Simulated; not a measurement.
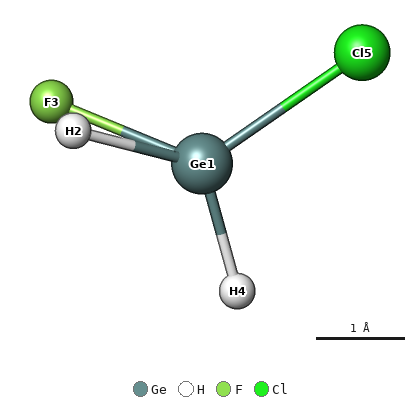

Figure 1. The input geometry (ball-and-stick view, seen at a tilt; atoms are numbered from 1 in the order of the input). Sticks mark near contacts.

## GeH$_{2}$ClF: geometry relaxation

System: GeH$_{2}$ClF.
Method: RKS PBE/def2-SVP.

The input holds or restrains some coordinates. It belongs to a series of runs on one base structure; here: pulled along the bonds that form and break, towards end B. Figures and captions count atoms from 1; the log counts them from 0 in places.

What the program printed:
```
The last accepted step is kept in [file] (removed where the run ends without a failure and the disk answers)
Engine: dft, aarch64-unknown-linux-gnu
Functional definition: PBE
  parameter kappa = 0.804
  parameter beta = 0.06672455060314922
  exchange = pbe_x(kappa = kappa, mu = beta*pi^2/3)
  correlation = pbe_c(beta = beta)
810 factors; their error is unknown
mean field evaluation 1: about -71757.0605 eV, gradient 3.8e1 eV
mean field evaluation 2: about -71729.7824 eV, gradient 1.3e2 eV
mean field evaluation 4: about -71759.0440 eV, gradient 1.0e1 eV
mean field evaluation 8: about -71759.3099 eV, gradient 2.0e-1 eV
mean field evaluation 16: about -71759.2527 eV, gradient 3.3e-5 eV
mean field -71759.25270181 eV, -2637.1038966230 hartree, gradient 3.3e-5 eV, S^2 0.000000; 0 other end points of the search recorded, 0 dependent functions left out
the calculation of the forces begins
reference -71759.25272992 eV, -2637.1038976561 hartree; 30, 30 occupied and 44, 44 virtual orbitals, 810 factors
relax step   1: F+E_penalty+E_count = -71759.25270181 eV  Δ(F+E_penalty+E_count) = +0.000e0 eV  max|allowed force component| = 3.559e0 eV/Å  E_restraint = 31.91839536 eV  max|allowed force component, restraints' pulls added| = 4.769e1 eV/Å  Δτ_max = 0.0000 Å  (26 SCF iters, accepted)
  distance H 1 - F 2 = 1.2776 Å
  distance Ge 0 - H 1 = 1.7500 Å
  distance Ge 0 - F 2 = 1.8800 Å
these checks for a lower state are left out or cut short: starts, cluster_reference, orbital_swaps, neighbouring_geometries, increment
810 factors; their error is unknown
mean field -71758.82269049 eV, -2637.0880939984 hartree, gradient 1.3e-5 eV, S^2 0.000000; 0 other end points of the search recorded, 0 dependent functions left out
[... from here on the field's lines of each further geometry are left out, up to the last ...]
relax step   2: F+E_penalty+E_count = -71758.82269049 eV  Δ(F+E_penalty+E_count) = +4.300e-1 eV  max|allowed force component| = 5.259e0 eV/Å  E_restraint = 17.27498400 eV  max|allowed force component, restraints' pulls added| = 3.283e1 eV/Å  Δτ_max = 0.1930 Å  (34 SCF iters, accepted)
relax step   3: F+E_penalty+E_count = -71758.55612660 eV  Δ(F+E_penalty+E_count) = +2.666e-1 eV  max|allowed force component| = 5.609e0 eV/Å  E_restraint = 6.47062863 eV  max|allowed force component, restraints' pulls added| = 1.848e1 eV/Å  Δτ_max = 0.1949 Å  (34 SCF iters, accepted)
relax step   4: F+E_penalty+E_count = -71759.17862165 eV  Δ(F+E_penalty+E_count) = -6.225e-1 eV  max|allowed force component| = 5.148e0 eV/Å  E_restraint = 0.65382977 eV  max|allowed force component, restraints' pulls added| = 4.750e0 eV/Å  Δτ_max = 0.1949 Å  (30 SCF iters, accepted)
relax step   5: F+E_penalty+E_count = -71760.45322049 eV  Δ(F+E_penalty+E_count) = -1.275e0 eV  max|allowed force component| = 2.295e0 eV/Å  E_restraint = 0.03555101 eV  max|allowed force component, restraints' pulls added| = 1.330e0 eV/Å  Δτ_max = 0.1944 Å  (29 SCF iters, accepted)
relax step   6: F+E_penalty+E_count = -71760.87805558 eV  Δ(F+E_penalty+E_count) = -4.248e-1 eV  max|allowed force component| = 6.675e-1 eV/Å  E_restraint = 0.01274295 eV  max|allowed force component, restraints' pulls added| = 1.099e0 eV/Å  Δτ_max = 0.1949 Å  (29 SCF iters, accepted)
relax step   7: F+E_penalty+E_count = -71760.98563703 eV  Δ(F+E_penalty+E_count) = -1.076e-1 eV  max|allowed force component| = 3.405e-1 eV/Å  E_restraint = 0.01018070 eV  max|allowed force component, restraints' pulls added| = 1.001e0 eV/Å  Δτ_max = 0.1944 Å  (27 SCF iters, accepted)
relax step   8: F+E_penalty+E_count = -71760.99921871 eV  Δ(F+E_penalty+E_count) = -1.358e-2 eV  max|allowed force component| = 1.993e-1 eV/Å  E_restraint = 0.00504681 eV  max|allowed force component, restraints' pulls added| = 4.511e-1 eV/Å  Δτ_max = 0.0483 Å  (24 SCF iters, accepted)
relax step   9: F+E_penalty+E_count = -71761.01964430 eV  Δ(F+E_penalty+E_count) = -2.043e-2 eV  max|allowed force component| = 3.658e-1 eV/Å  E_restraint = 0.00274731 eV  max|allowed force component, restraints' pulls added| = 1.180e-1 eV/Å  Δτ_max = 0.1986 Å  (29 SCF iters, accepted)
relax step  10: F+E_penalty+E_count = -71760.90915337 eV  Δ(F+E_penalty+E_count) = +1.105e-1 eV  max|allowed force component| = 2.142e0 eV/Å  E_restraint = 0.12815420 eV  max|allowed force component, restraints' pulls added| = 4.133e0 eV/Å  Δτ_max = 0.1955 Å  (29 SCF iters, rejected (line search))
relax step  11: F+E_penalty+E_count = -71761.02125356 eV  Δ(F+E_penalty+E_count) = -1.609e-3 eV  max|allowed force component| = 6.778e-1 eV/Å  E_restraint = 0.00513470 eV  max|allowed force component, restraints' pulls added| = 4.746e-1 eV/Å  Δτ_max = 0.0407 Å  (24 SCF iters, rejected (line search))
the calculation of the forces begins
reference -71761.02383751 eV, -2637.1689846594 hartree; 30, 30 occupied and 44, 44 virtual orbitals, 810 factors
relax step  12: F+E_penalty+E_count = -71761.02381003 eV  Δ(F+E_penalty+E_count) = -4.166e-3 eV  max|allowed force component| = 3.519e-1 eV/Å  E_restraint = 0.00376559 eV  max|allowed force component, restraints' pulls added| = 5.618e-2 eV/Å  Δτ_max = 0.0199 Å  (24 SCF iters, accepted)
  distance H 1 - F 2 = 0.9329 Å
  distance Ge 0 - H 1 = 2.7524 Å
  distance Ge 0 - F 2 = 2.8711 Å
810 factors; their error is unknown
mean field evaluation 96: about -71761.0238 eV, gradient 2.7e-2 eV
```

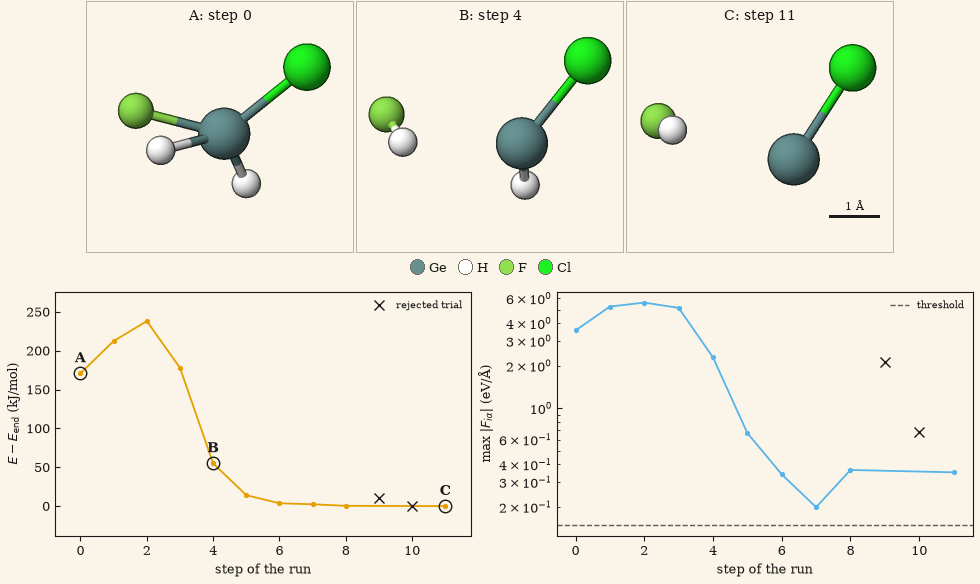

Figure 2. Frames of the restrained relaxation (ball-and-stick view, seen at a tilt) above the curves, on which the letters mark them (the first geometry is step 0 here and step 1 in the log).

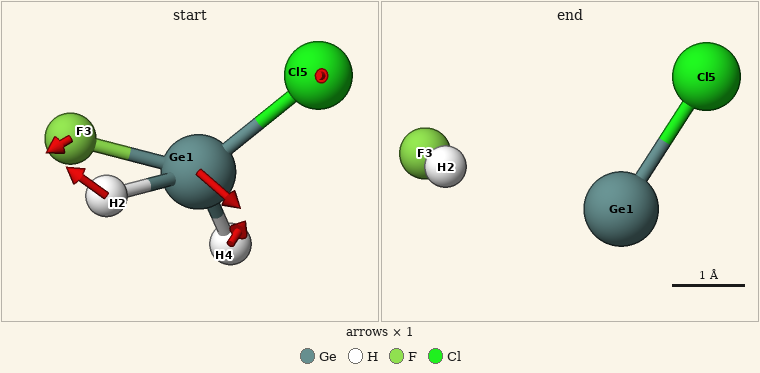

Figure 3. Before (left) and after (right) the restrained relaxation, at one scale (ball-and-stick view, seen at a tilt). The red arrows give the displacements, at true length. The atom that moves furthest after the best rigid fit is Ge1 (0.83 Å). Largest moves by element: Ge 0.83 Å, H 0.73 Å, F 0.43 Å, Cl 0.24 Å. Among the contacts that change: Ge1–H2 1.750 → 2.752 Å, Ge1–F3 1.880 → 2.871 Å, H2–F3 1.278 → 0.933 Å, Ge1–H4 1.549 → 1.620 Å. New bonds form: H2–F3 (1.28 → 0.93 Å). Bonds break: Ge1–F3 (1.88 → 2.87 Å), Ge1–H2 (1.75 → 2.75 Å). Among the angles that change: H4–Ge1–Cl5 109.5° → 94.8°. Over 11 geometry steps the energy falls by 170.9 kJ/mol. The largest force component goes from 3.6 to 0.35 eV/Å. The line search rejected the trial steps at points 9, 10 (counted from 0) and went back. (Atoms are counted from 1 in the order of the input.)

```
mean field -71761.02381003 eV, -2637.1689836497 hartree, gradient 4.2e-5 eV, S^2 0.000000; 1 other end points of the search recorded, 0 dependent functions left out
the calculation of the forces begins
reference -71761.02383751 eV, -2637.1689846595 hartree; 30, 30 occupied and 44, 44 virtual orbitals, 810 factors
Total energy: -71761.02383751 eV, -2637.1689846595 hartree
Atom 0 at    -0.779517     0.086605     0.259235 Å, force     0.170955     0.045284     0.007484 eV/Å
Atom 1 at     1.619416    -0.238037     1.569040 Å, force    -0.111013    -0.141706     0.289341 eV/Å
Atom 2 at     2.025797     0.208445     0.857892 Å, force    -0.120933     0.117068    -0.351924 eV/Å
Atom 3 at    -0.774115     1.115692    -0.991849 Å, force     0.026546    -0.026777     0.051731 eV/Å
Atom 4 at    -1.091180    -1.719406    -0.986318 Å, force     0.034445     0.006131     0.003368 eV/Å
Dipole moment:     0.024099     0.126375     0.462663 e Å
```

Trajectory as extended XYZ (Å, eV, eV/Å), 12 frames, from step=1 to step=12:
```
5
Properties=species:S:1:pos:R:3:forces:R:3 step=1 energy=-71759.25270
Ge    0.0000    0.0000    0.0000   -2.2508  -0.7301   3.5589
H     0.9646    0.0000    1.4601   -2.1019  -0.1888   0.1883
F     1.8114    0.0000    0.5034    3.5524   0.1906  -1.9243
H    -0.7300    1.2648   -0.5162    0.3192   0.4146  -1.2768
Cl   -1.0456   -1.8115   -0.7393    0.4810   0.3137  -0.5461
5
Properties=species:S:1:pos:R:3:forces:R:3 step=2 energy=-71758.82269
Ge   -0.1637   -0.0042   -0.1022    0.8538  -1.0162   5.2592
H     1.0672   -0.0013    1.5235   -0.0543  -0.1471  -2.3438
F     1.8810    0.0010    0.5641    0.4746   0.2037   0.6402
H    -0.7349    1.2762   -0.5297   -0.7559   1.8732  -2.1850
Cl   -1.0492   -1.8183   -0.7478   -0.5182  -0.9136  -1.3707
5
Properties=species:S:1:pos:R:3:forces:R:3 step=3 energy=-71758.55613
Ge   -0.3391   -0.0146   -0.1867    2.4439  -0.5218   5.6094
H     1.2000   -0.0016    1.5423    1.7569  -0.1093  -3.4743
F     1.9489    0.0035    0.6724   -1.0415   0.1559   2.7580
H    -0.7482    1.3012   -0.5545   -1.5875   2.9777  -2.7467
Cl   -1.0611   -1.8352   -0.7656   -1.5718  -2.5025  -2.1464
5
Properties=species:S:1:pos:R:3:forces:R:3 step=4 energy=-71759.17862
Ge   -0.5131   -0.0191   -0.2262    2.5351  -0.0377   5.1479
H     1.3947   -0.0006    1.5365   -0.6215  -0.1019   0.0722
F     2.0109    0.0084    0.8344    1.0911   0.1256  -0.2613
H    -0.7880    1.3588   -0.6177   -1.4614   2.4809  -2.7197
Cl   -1.1041   -1.8941   -0.8191   -1.5434  -2.4669  -2.2391
5
Properties=species:S:1:pos:R:3:forces:R:3 step=5 energy=-71760.45322
Ge   -0.5919   -0.0140   -0.0636    0.6688   0.0902   2.2951
H     1.5280   -0.0096    1.6154   -0.3990  -0.0756   0.2099
F     2.1132    0.0189    0.8901    0.4241   0.0821  -0.3807
H    -0.8731    1.3905   -0.7896   -0.3777  -0.1000  -1.2165
Cl   -1.1758   -1.9325   -0.9443   -0.3161   0.0032  -0.9078
5
Properties=species:S:1:pos:R:3:forces:R:3 step=6 energy=-71760.87806
Ge   -0.6678   -0.0003    0.1154    0.0694   0.2170   0.3887
H     1.6076   -0.0210    1.6636    0.0413  -0.0314  -0.1665
F     2.1280    0.0290    0.8796   -0.1916   0.0313   0.0375
H    -0.8898    1.2919   -0.9193    0.0289  -0.6675  -0.1066
Cl   -1.1776   -1.8463   -1.0312    0.0521   0.4506  -0.1531
5
Properties=species:S:1:pos:R:3:forces:R:3 step=7 energy=-71760.98564
Ge   -0.6720    0.0017    0.2141   -0.0654   0.2252  -0.3091
H     1.6543   -0.0284    1.6956    0.1197   0.0007  -0.2491
F     2.1328    0.0681    0.8873   -0.2873  -0.0066   0.1406
H    -0.8989    1.1105   -0.9886    0.1639  -0.1930   0.3405
Cl   -1.2158   -1.6986   -1.1005    0.0692  -0.0263   0.0771
5
Properties=species:S:1:pos:R:3:forces:R:3 step=8 energy=-71760.99922
Ge   -0.6819    0.0089    0.2035    0.0078   0.1648  -0.0509
H     1.6477   -0.0723    1.6765   -0.0827  -0.0376   0.0900
F     2.1161    0.1093    0.8859   -0.0873   0.0306  -0.1993
H    -0.8716    1.1245   -0.9800    0.1091  -0.1574   0.1606
Cl   -1.2099   -1.7172   -1.0779    0.0530  -0.0004  -0.0003
5
Properties=species:S:1:pos:R:3:forces:R:3 step=9 energy=-71761.01964
Ge   -0.7658    0.0831    0.2507    0.1513   0.0602   0.0398
H     1.6231   -0.2400    1.5730   -0.1283  -0.1482   0.2958
F     2.0382    0.2143    0.8723   -0.0933   0.1256  -0.3658
H    -0.7894    1.1144   -0.9977    0.0360  -0.0202   0.0448
Cl   -1.1056   -1.7184   -0.9903    0.0344  -0.0173  -0.0145
5
Properties=species:S:1:pos:R:3:forces:R:3 step=10 energy=-71760.90915 accepted=F
Ge   -0.8479    0.1513    0.2967    0.2592  -0.0060  -0.2428
H     1.6044   -0.4038    1.4679    1.0660   2.0776  -1.6619
F     1.9585    0.3223    0.8642   -1.3448  -2.1415   1.6160
H    -0.7035    1.1058   -1.0139   -0.0295  -0.0508   0.1702
Cl   -1.0110   -1.7224   -0.9069    0.0491   0.1207   0.1185
5
Properties=species:S:1:pos:R:3:forces:R:3 step=11 energy=-71761.02125 accepted=F
Ge   -0.7955    0.0903    0.2677    0.1795   0.0579  -0.0750
H     1.6238   -0.2558    1.5496   -0.2716  -0.3859   0.6242
F     2.0050    0.2249    0.8574    0.0389   0.3530  -0.6778
H    -0.7499    1.1201   -0.9899    0.0113  -0.0821   0.1006
Cl   -1.0830   -1.7262   -0.9767    0.0419   0.0571   0.0280
5
Properties=species:S:1:pos:R:3:forces:R:3 step=12 energy=-71761.02381
Ge   -0.7795    0.0866    0.2592    0.1710   0.0453   0.0075
H     1.6194   -0.2380    1.5690   -0.1110  -0.1417   0.2893
F     2.0258    0.2084    0.8579   -0.1209   0.1171  -0.3519
H    -0.7741    1.1157   -0.9918    0.0265  -0.0268   0.0517
Cl   -1.0912   -1.7194   -0.9863    0.0344   0.0061   0.0034
```

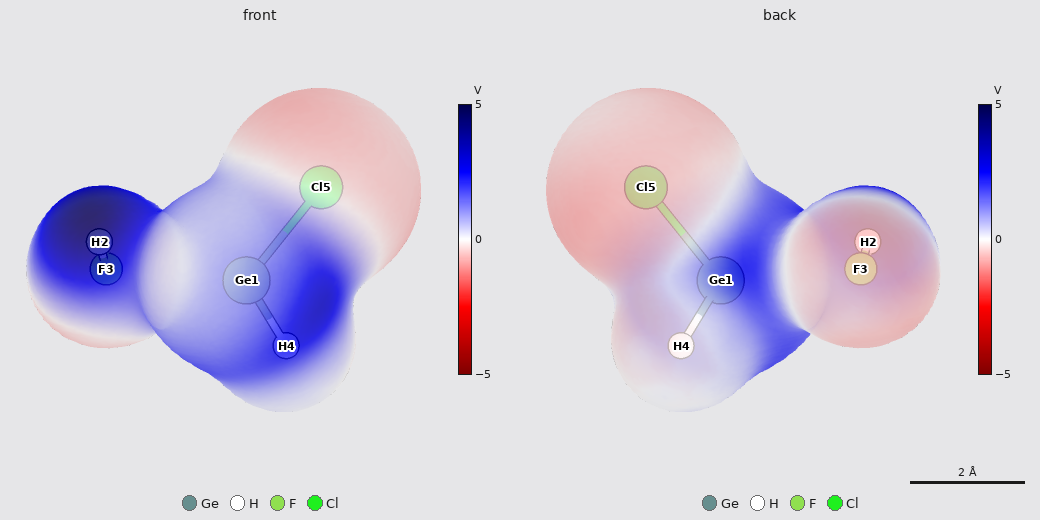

Figure 4. The electrostatic potential painted on the density surface at 0.004 e/bohr³, seen face on and from behind; the colour scale runs from red (negative) to blue (positive).

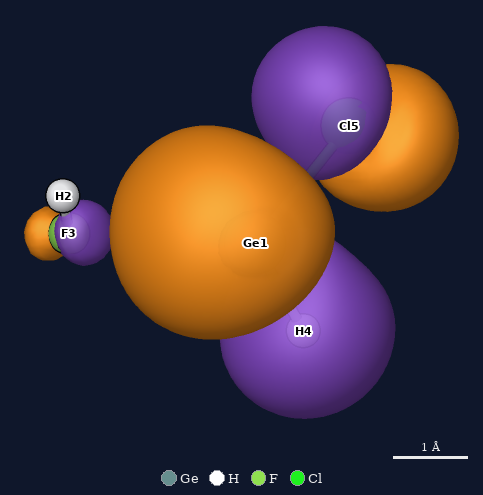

Figure 5. One frontier orbital at ±0.08 Å⁻³ᐟ² (orange and purple are the two phases), seen face on. The HOMO, at −5.89 eV. Its weight (Hirshfeld) is mainly on Ge1 (50 %), Cl5 (30 %) and H4 (20 %).

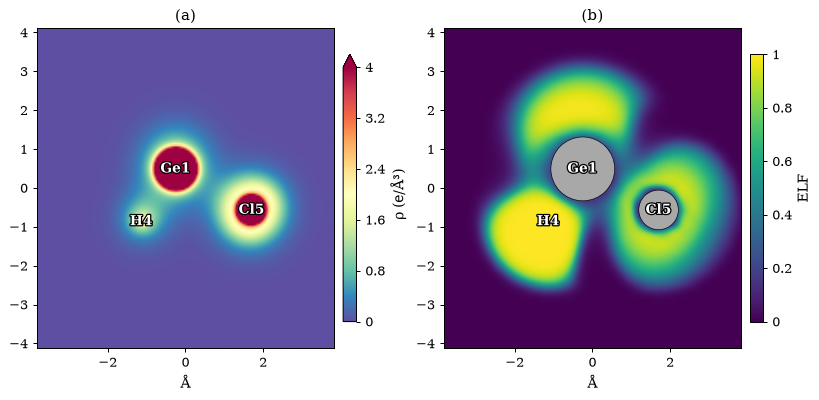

Figure 6. (a) total electron density; (b) ELF on the plane of atoms H4, Ge1 and Cl5. Grey discs, where drawn, cover atomic cores. Atoms in the plane: Ge, H and Cl. Ge–Cl (2.22 Å): ρ at the midpoint is about 0.63 e/Å³; the ELF peaks at about 0.80 in the valence shell of Cl, 0.8 Å from its nucleus, and is about 0.55 at the midpoint. Ge–H (1.62 Å): ρ is about 0.9 e/Å³ halfway, with its minimum of 0.8 e/Å³ about 1.0 Å from Ge; the ELF climbs to about 1 towards the hydrogen, as it does in any bond to H.

This output came from the following input.

The input:
```yaml
crystal:
  periodic: [false, false, false]
  atoms:
    - { symbol: Ge, position_ang: [0.0, 0.0, 0.0] }
    - { symbol: H, position_ang: [0.9646, 0.0, 1.4601] }
    - { symbol: F, position_ang: [1.8114, 0.0, 0.5034] }
    - { symbol: H, position_ang: [-0.73, 1.2648, -0.5162] }
    - { symbol: Cl, position_ang: [-1.0456, -1.8115, -0.7393] }
basis:
  gaussian: { orbitals: def2-SVP }
hamiltonian:
  xc: pbe
relax:
  f_tol: 0.15
  max_steps: 25
  restrain:
    - { distance: [1, 2], at: 0.92, k: 30.0 }
    - { distance: [0, 1], at: 2.75, k: 30.0 }
    - { distance: [0, 2], at: 2.88, k: 30.0 }
output:
  orbitals: {}
```

Launched with:
```bash
dft run input.yaml --threads 1 --pin off --max-ram 2048MiB --backend cpu --events-out ev --progress --plain --runs-dir out
```

Key numbers:

| quantity | value |
| --- | --- |
| outcome | converged under the restraints of the input |
| total energy | −71761.0238 eV |
| mean-field energy | −71761.0238 eV |
| largest force (length of the vector) at the end, held atoms and coordinates included | 0.390 eV/Å |
| hardware | 1 thread of Arm Neoverse V1, 24 GiB of memory available, shared host |
| wall time | 21 s |
| peak memory | 0.14 GiB |
